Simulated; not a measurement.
H4OSi···CH4···NH3

Input

```
crystal:
  periodic: [false, false, false]
  atoms:
    - {symbol: Si, position_ang: [-0.563306, 1.517945, -0.857871]}
    - {symbol: C, position_ang: [2.316729, -1.367424, 0.336079]}
    - {symbol: H, position_ang: [-0.228173, 0.320696, -1.661942]}
    - {symbol: H, position_ang: [0.282276, 1.623100, 0.352993]}
    - {symbol: H, position_ang: [-0.251376, 2.712130, -1.708955]}
    - {symbol: H, position_ang: [-2.270160, -0.297276, 0.747644]}
    - {symbol: O, position_ang: [-2.189618, 1.639993, -0.524556]}
    - {symbol: H, position_ang: [1.316731, -0.937815, 0.281236]}
    - {symbol: N, position_ang: [-1.338236, -0.693323, 0.768782]}
    - {symbol: H, position_ang: [2.855891, -0.931996, 1.177367]}
    - {symbol: H, position_ang: [2.248575, -2.447271, 0.470025]}
    - {symbol: H, position_ang: [2.854886, -1.152719, -0.587027]}
    - {symbol: H, position_ang: [-2.601871, 2.408887, -0.919870]}
    - {symbol: H, position_ang: [-1.385133, -1.630899, 0.390596]}
    - {symbol: H, position_ang: [-1.047115, -0.764030, 1.735498]}
basis:
  gaussian: {orbitals: def2-TZVPP}
hamiltonian: {xc: pbe0, dispersion: d4}
output: {orbitals: {seedname: orbitals}}
```

Run with:

```sh
dft run in.yaml --threads 8 --pin off --events-out ev --progress --plain --max-ram 19148MiB
```

The product side of a reaction path; geometry: PBE0-D4/def2-TZVP.

Level of theory: RKS PBE0-D4/def2-TZVPP.

### What can the converged electron density and electron localisation function tell about the bonding?

Si1···N9 (2.85 Å): the density falls to about 0.11 e/Å³ on the way; the ELF is about 0.10 at the midpoint.
Si–O (1.66 Å): ρ at the midpoint is about 1.1 e/Å³; the ELF peaks at about 0.90 between the atoms (a polar covalent bond).
O–H (0.96 Å): the density is about 3.8 e/Å³ at the midpoint; the ELF climbs to about 1 towards the hydrogen, as it does in any bond to H (an ordinary covalent bond to hydrogen).
N–H (1.01 Å): the density is about 2.9 e/Å³ at the midpoint; the ELF climbs to about 1 towards the hydrogen; a covalent bond by its length.

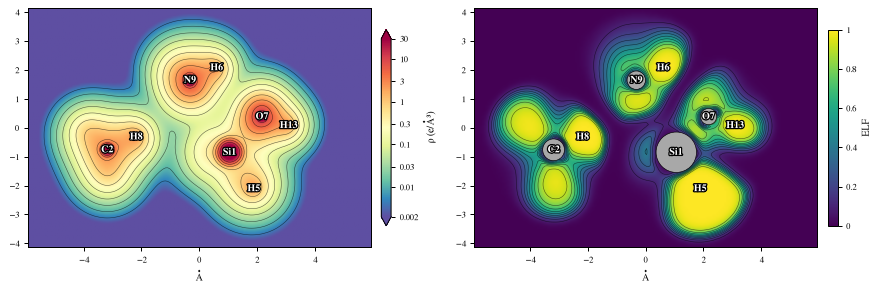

Computed electron density and electron localisation function on the plane of atoms Si1, O7 and H13, in this order. Grey discs cover the atomic cores in the ELF map. 

Time and hardware: a run of the PBE0-D4/def2-TZVPP calculation behind this (15 atoms in its input) needed 1.9 s of wall time on 8 threads of Arm Neoverse V2. The host was shared with other jobs. The program was a development build.
